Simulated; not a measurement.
# States layer by layer in two layers of Ga₂SSe

The density of states of two layers of Ga₂SSe, projected onto the atoms of each layer (PBE-D3(BJ), 18 × 18 k-points in the plane). Symbols along the top name the layers, the dashed line is the valence edge. The brightest or darkest 1 % of values share one colour.

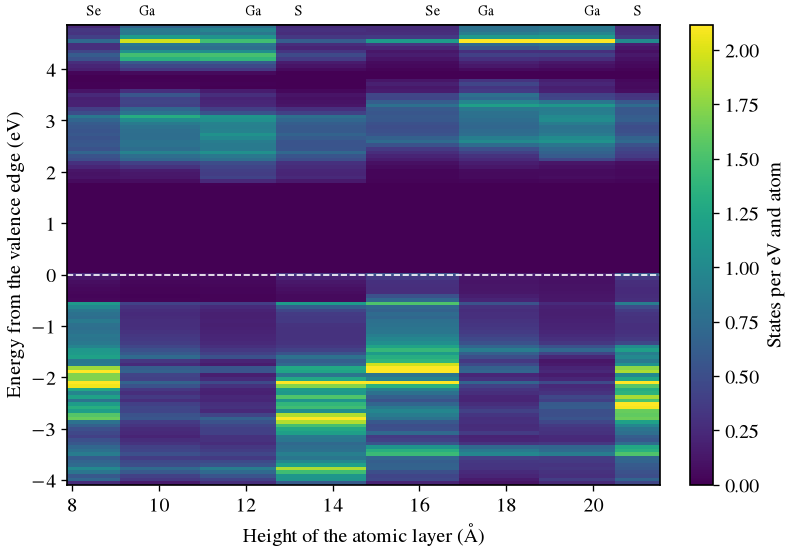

On this mesh of k-points the gap is 1.70 eV, and no layer has states in it. In the top 1 eV of the valence band the Se layer at 16.3 Å has the most states per atom (0.61 per eV), in the lowest 1 eV of the conduction band the Ga layer at 12.2 Å (0.58). Whether such a sheet can be made isn't tested here.

Values given without a source come from calculations.

The run (SCF and DOS, PBE-D3(BJ), Ga2SeS, 8 atoms, k-mesh 18×18×1, cutoff 420 eV) took 30 s on 2 threads of Intel Xeon 6975P-C (Granite Rapids), shared host.
